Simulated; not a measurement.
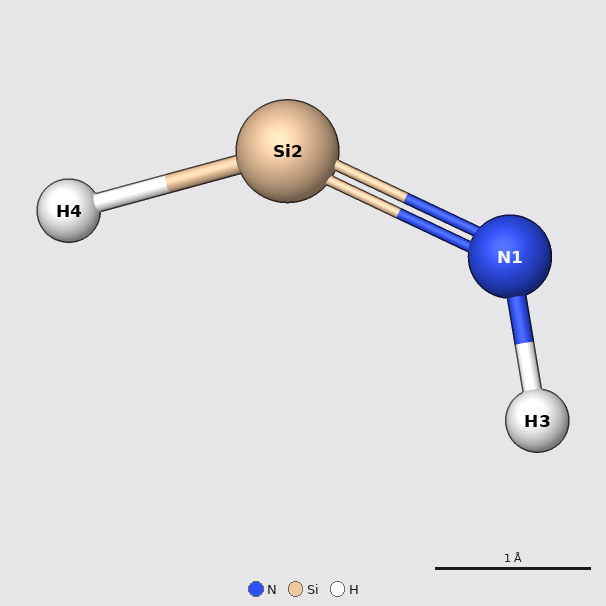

Simulated data, not a measurement (program: the program).

State: neutral, doublet. Geometry: atoms displaced at random (about 0.03 Å) from a stationary point of GFN2-xTB.

Q: How are the neighbours of atom 2 arranged?

A: Si2 has 2 neighbours (N1 at 1.63, H4 at 1.53 Å); the arrangement is bent.

Q: What is the geometry at N1?

A: N1 has 2 neighbours (Si2 at 1.63, H3 at 1.08 Å); the arrangement is bent.

Run time: the CCSD(T)/def2-TZVPP run behind this (4 atoms in its input) needed 15 s on 4 threads (processor not recorded). The program was a development build.
